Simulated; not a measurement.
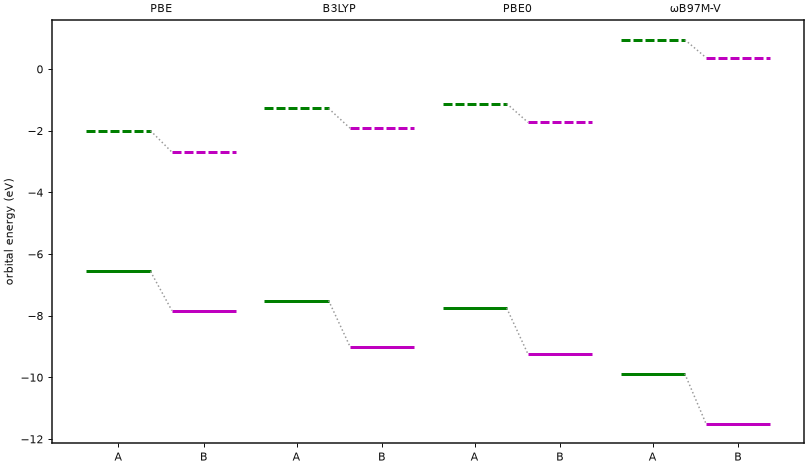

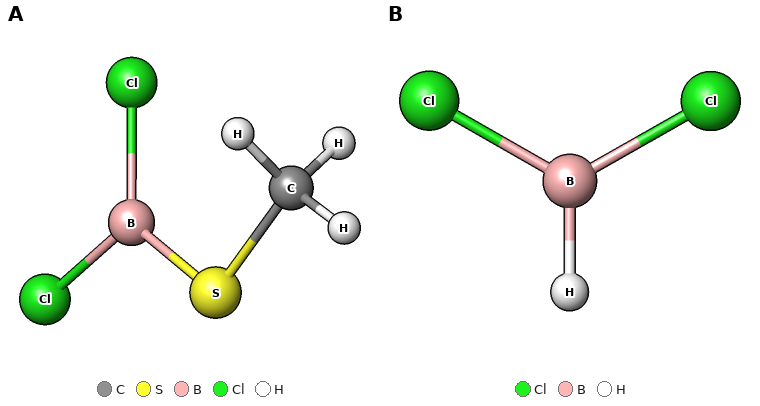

One change: A, CH₃BCl₂S (SMILES CSB(Cl)Cl), becomes B, BHCl₂ (SMILES ClBCl). CH₃S (bound through S) on B is replaced by H. HOMO (solid) and LUMO (dashed) computed in def2-TZVPP at PBE0-D4/def2-TZVP geometries, both minima by their frequencies, gas phase. Empty levels above zero depend strongly on the basis.

> What does the change do to HOMO and LUMO?

PBE: the HOMO falls by 1.27 eV, the LUMO falls by 0.69 eV, and the separation goes from 4.57 to 5.14 eV. B3LYP: the HOMO falls by 1.49 eV, the LUMO falls by 0.64 eV, and the separation goes from 6.23 to 7.08 eV. PBE0: the HOMO falls by 1.50 eV, the LUMO falls by 0.61 eV, and the separation goes from 6.63 to 7.52 eV. ωB97M-V: the HOMO falls by 1.63 eV, the LUMO falls by 0.58 eV, and the separation goes from 10.83 to 11.88 eV.

> Do the functionals agree on the effect?

They agree on the direction for both levels; the HOMO shift lies between −1.63 and −1.27 eV and the LUMO shift between −0.69 and −0.58 eV, while the separations themselves differ by up to 6.7 eV between functionals.

Known limits of this run: one conformer of each flexible molecule.
